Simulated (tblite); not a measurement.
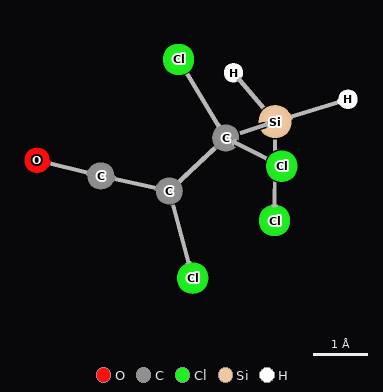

C$_{3}$H$_{2}$Cl$_{4}$OSi, before the relaxation. The picture is a ball-and-stick view, seen at a tilt.

Theory: tblite, GFN2-xTB geometry optimisation, gas phase.

```xyz
11

O    -2.6814    1.7869    0.7901
C    -1.9279    0.9174    0.3287
C    -1.1154   -0.0234   -0.1201
Cl   -1.4958   -0.7395   -1.7021
C     0.0795   -0.4805    0.6468
Cl    0.0235   -2.2031    1.0315
Cl    0.0656    0.4923    2.1452
Si    1.5722   -0.0166   -0.3964
Cl    0.9363   -0.2418   -2.4049
H     2.7054   -0.8925   -0.1372
H     1.8434    1.4037   -0.2075
```

What does the optimiser find from here?

After 152 geometry steps the energy has fallen by 27.0 kcal/mol. Cl4 moves most after the best rigid fit: 2.79 Å. Largest moves by element: Cl 2.79 Å, O 2.05 Å, C 0.82 Å, H 0.77 Å, Si 0.34 Å. Among the contacts that change: Cl4–Cl9 2.580 → 3.692 Å, C2–Cl7 2.730 → 3.526 Å, Cl4–Si8 3.412 → 3.284 Å, Si8–Cl9 2.119 → 1.992 Å. Among the angles between lasting bonds that change: C3–C5–Si8 106.0° → 115.1°, C5–Si8–H10 111.8° → 103.9°, Cl9–Si8–H11 106.4° → 112.6°. Among other motions, groups turn about C3–C5 by about 100°.

Final geometry:

```xyz
11

O    -3.4311   -0.0969    0.4909
C    -2.3321    0.2088    0.2955
C    -1.0944    0.5180    0.0227
Cl   -0.8179    1.8828   -1.0347
C     0.1073   -0.1223    0.5996
Cl   -0.3509   -1.7483    1.1773
Cl    0.6750    0.8198    2.0329
Si    1.6233   -0.2721   -0.6073
Cl    0.9380   -1.1183   -2.2756
H     2.5508   -1.1382    0.1041
H     2.1376    1.0697   -0.8312
```

The end point in the same view:

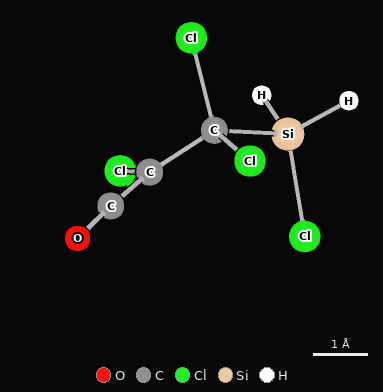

The GFN2-xTB geometry optimisation behind this (11 atoms in its input) took 1.5 s of wall time on one thread of Arm Neoverse V2, with a peak memory of 0.18 GiB. The host was shared with other jobs.
